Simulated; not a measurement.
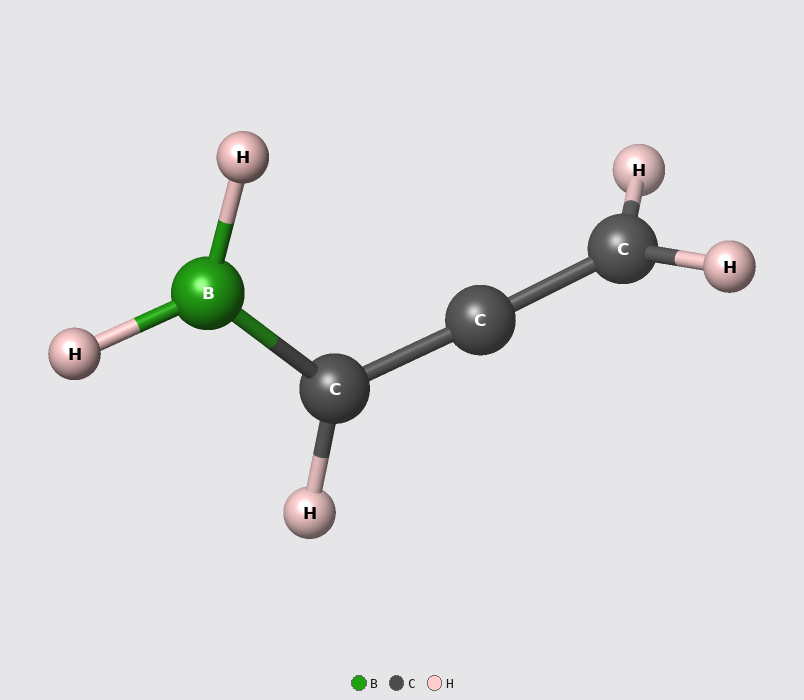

The computed structure is the end point of a PBE0-D4/def2-TZVP optimisation. No frequency run is at hand to confirm it as a minimum. Properties computed with RKS PBE0-D4/def2-TZVPP.

Predict the main results.

The species is C₃H₅B.
- HOMO energy (Kohn–Sham orbital): −7.87 eV
- LUMO energy (Kohn–Sham orbital): −1.93 eV
- HOMO–LUMO gap: 5.94 eV
- dispersion correction: −11.0 kJ/mol

Time and hardware: the PBE0-D4/def2-TZVPP run behind this (9 atoms in its input) took 2.5 s of wall time on 2 threads of Intel Xeon Platinum 8259CL. The host was shared, so the time is rough. The program was a development build.
